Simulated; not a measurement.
**H2O···H4OSi (SMILES O.[SiH3]O): density, localisation and related maps**

Input

```
crystal:
  periodic: [false, false, false]
  atoms:
    - {symbol: O, position_ang: [0.146578, -0.048808, -2.209191]}
    - {symbol: H, position_ang: [-0.751987, 0.033919, -2.537218]}
    - {symbol: H, position_ang: [0.429494, -0.939980, -2.427517]}
    - {symbol: Si, position_ang: [-0.083919, 0.055819, 1.545488]}
    - {symbol: O, position_ang: [0.695652, 0.892626, 0.376947]}
    - {symbol: H, position_ang: [0.278478, -1.392277, 1.541734]}
    - {symbol: H, position_ang: [0.309581, 0.649273, 2.846035]}
    - {symbol: H, position_ang: [-1.567805, 0.134483, 1.404380]}
    - {symbol: H, position_ang: [0.543929, 0.614844, -0.540560]}
basis:
  gaussian: {orbitals: "def2-TZVPPD.json"}
hamiltonian: {xc: pbe0, dispersion: d4}
output: {orbitals: {seedname: orbitals}}
```

Run with:

```sh
dft run in.yaml --threads 4 --pin off --events-out ev --progress --plain --max-ram 9574MiB
```

Geometry: PBE0-D4/def2-TZVP.

Level of theory: RKS PBE0-D4/def2-TZVPPD.

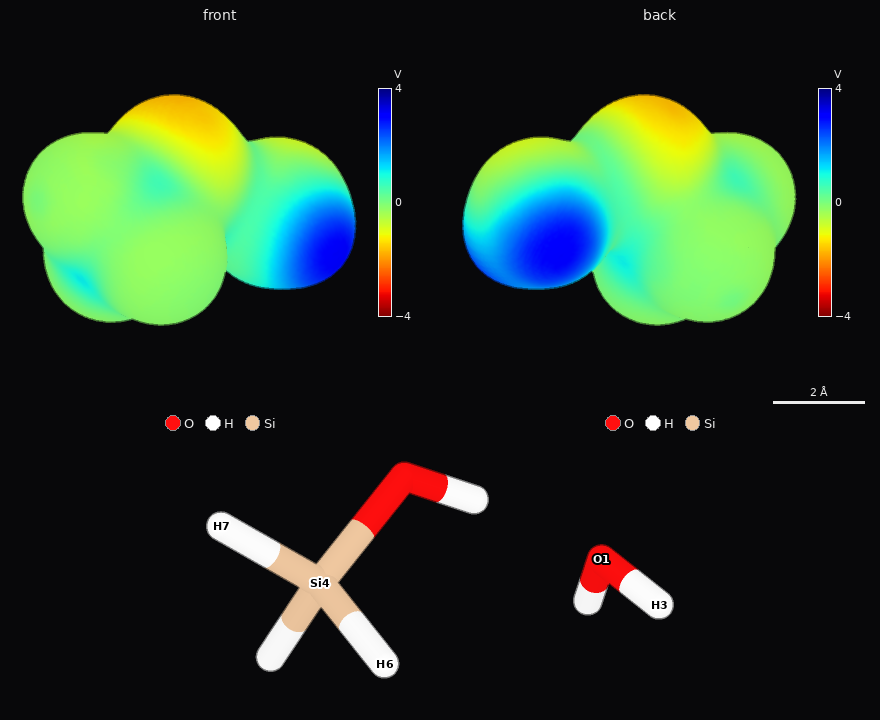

Figure 1. The molecular electrostatic potential painted on the density surface at 0.002 e/bohr³, seen from the front and from behind; red is negative and blue positive. The bare structure is drawn below in the same view.

Which sites attract a positive test charge, and which a negative one?

A positive charge is drawn to the negative regions and a negative charge to the positive ones. The most negative region (about −1.7 V, or −39 kcal/mol for a unit charge) lies over O5, the most positive (about +3.1 V, or +71 kcal/mol for a unit charge) over H2 and H3. O5 is a likely acceptor of a hydrogen bond.

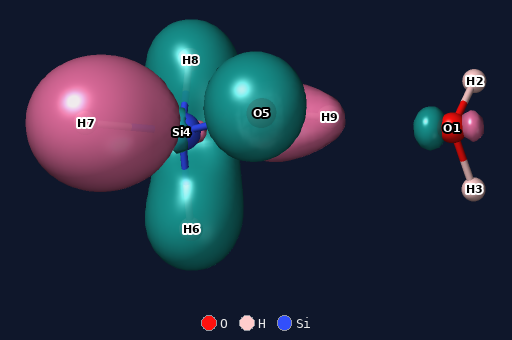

Figure 2. The HOMO−1 at ±0.15 Å⁻³ᐟ² (teal and pink are the two phases), seen from one side.

What is the character of this orbital?

By Hirshfeld shares it lies mainly on Si4 (about 30 %), O5 (about 25 %), H7 (about 25 %), H6 (about 10 %) and H8 (about 10 %). Its energy is −8.87 eV.

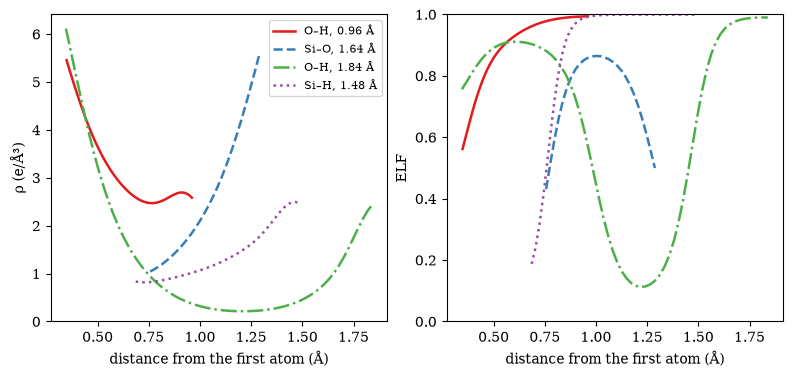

Figure 3. Total electron density and electron localisation function along straight lines between neighbouring atoms. The curves leave out the atomic cores.

What can be read from the curves?

O–H (0.96 Å): ρ at the midpoint is about 3.8 e/Å³; the ELF climbs to about 1 towards the hydrogen, as it does in any bond to H (a covalent bond by its length).
Si–O (1.64 Å): the density is about 1.2 e/Å³ at the midpoint; the ELF peaks at about 0.85 between the atoms (a shared but strongly polarised pair).
O1···H9 (1.84 Å): the density falls to about 0.21 e/Å³ on the way; the ELF dips to about 0.10 between them: a closed-shell contact with the geometry of a hydrogen bond.
Si–H (1.48 Å): the density is about 0.82 e/Å³ at the midpoint; the ELF climbs to about 1 towards the hydrogen.

Time and hardware: the PBE0-D4/def2-TZVPPD run behind this (9 atoms in its input) took 1.7 s on 4 threads of Arm Neoverse V1. The host was shared, and the program was a development build.
